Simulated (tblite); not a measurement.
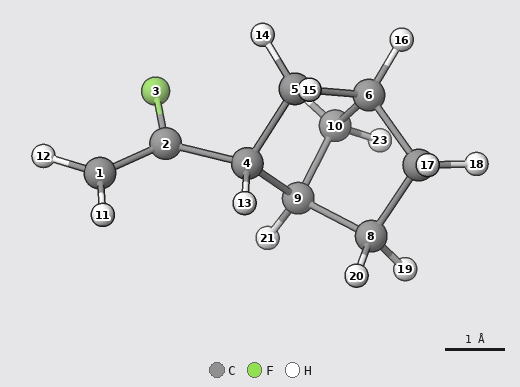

This is the input geometry for a relaxation of C9H13F. Style: ball-and-stick. Shown at a tilt.

The calculation used tblite, GFN2-xTB geometry optimisation, gas phase.

```xyz
23

C     3.2284   -0.2869   -0.7606
C     1.9864   -0.7165   -0.4713
F     1.7705   -2.0520   -0.5793
C     0.8683    0.1786   -0.0107
C     0.2758   -0.2786    1.3620
C    -1.2277   -0.4454    1.0422
C    -1.8416    0.9413    0.7767
C    -1.2736    1.3155   -0.5953
C    -0.3637    0.1111   -0.9337
C    -1.1897   -1.0470   -0.3539
H     3.4856    0.7617   -0.6904
H     3.9775   -0.9884   -1.0822
H     1.2303    1.2042    0.0875
H     0.7076   -1.2281    1.6941
H     0.4480    0.4787    2.1386
H    -1.7627   -1.0276    1.8069
H    -1.5719    1.6753    1.5500
H    -2.9366    0.8694    0.7362
H    -2.0950    1.3974   -1.3222
H    -0.7359    2.2649   -0.5763
H    -0.1367    0.0423   -1.9947
H    -0.6764   -2.0098   -0.4001
H    -2.1718   -1.1328   -0.7997
```

Question: What does the optimiser find from here?

Answer: Over 49 geometry steps the energy falls by 9.44 kJ/mol. The largest move after the best rigid fit is that of F3, 0.12 Å. By element the largest moves are F 0.12 Å, H 0.08 Å, C 0.06 Å. Among the contacts that change: C1–C2 1.346 → 1.320 Å, C5–C6 1.546 → 1.531 Å, C4–C5 1.563 → 1.548 Å, C7–C8 1.531 → 1.543 Å. Bond angles that change, for instance: F3–C2–C4 119.4° → 114.4°, C1–C2–C4 124.2° → 127.2°, C2–C4–H13 109.9° → 106.9°. The run took 0.38 s on 1 thread of Arm Neoverse V1 (shared host).

The structure at the end:

```xyz
23

C     3.2033   -0.2648   -0.7851
C     1.9973   -0.6725   -0.4356
F     1.7260   -2.0009   -0.4818
C     0.8535    0.1747    0.0183
C     0.2530   -0.2961    1.3656
C    -1.2364   -0.4509    1.0485
C    -1.8253    0.9411    0.7835
C    -1.2646    1.3031   -0.6078
C    -0.3642    0.1072   -0.9332
C    -1.1832   -1.0465   -0.3571
H     3.4620    0.7762   -0.7610
H     3.9586   -0.9607   -1.1038
H     1.2245    1.1995    0.0830
H     0.6782   -1.2560    1.6617
H     0.4385    0.4187    2.1665
H    -1.7821   -1.0231    1.7970
H    -1.5230    1.6562    1.5482
H    -2.9147    0.9031    0.7730
H    -2.0645    1.3825   -1.3446
H    -0.7157    2.2445   -0.6073
H    -0.0868    0.0330   -1.9838
H    -0.6758   -2.0068   -0.3986
H    -2.1636   -1.1343   -0.8218
```

The end point in the same view:

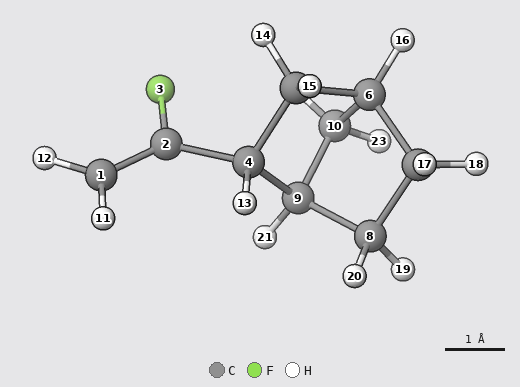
